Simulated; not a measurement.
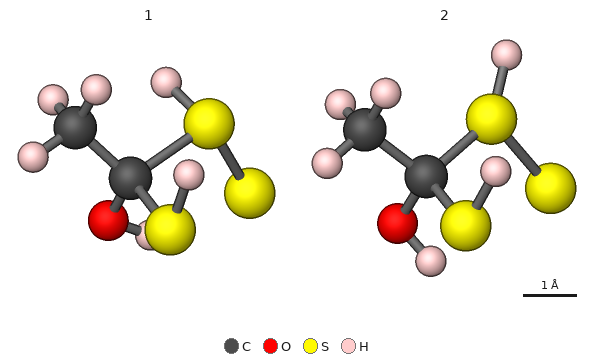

Two geometries of C₂H₆OS₃, drawn at one scale. One is the start of a relaxation, the other its converged end. The picture is a ball-and-stick view, seen from a free direction.

All numbers below come from an electronic-structure code, RKS PBE0-D4/def2-SVP. Set-up: no spin polarisation; force threshold 0.02 eV/Å; at most 50 steps.

Question: Which geometry has the lower energy?

Answer: Structure 1 is the relaxed one. The run was meant to prepare an end point of a later path (hydrogen shift) calculation, from a guessed geometry; whether the relaxed structure still is that end point isn't judged here. The largest move after the best rigid fit is that of an H atom, 1.00 Å. Largest moves by element: H 1.00 Å, S 0.30 Å, O 0.14 Å, C 0.13 Å. Some distances before and after: C–S 1.850 → 1.977 Å, S–S 2.082 → 1.993 Å, C–S 1.755 → 1.836 Å, C–H 1.026 → 1.101 Å. Among the angles between lasting bonds that change: C–S–H 147.9° → 93.6°, C–C–O 106.9° → 112.9°, S–C–S 110.2° → 104.3°. Among other motions, groups turn about C–O by about 40°. The energy falls by 2.282 eV in 9 geometry steps. The largest force component goes from 3.7 to 0.01 eV/Å.

The PBE0-D4/def2-SVP relaxation behind this (12 atoms in its input) took 50 s on 2 threads of Arm Neoverse V1, with a peak memory of 0.34 GiB. Command: `dft run input.yaml --threads 2 --pin off --max-ram 3072MiB --backend cpu --events-out ev --progress --plain --runs-dir out`. The host was shared with other jobs. The program was a development build.
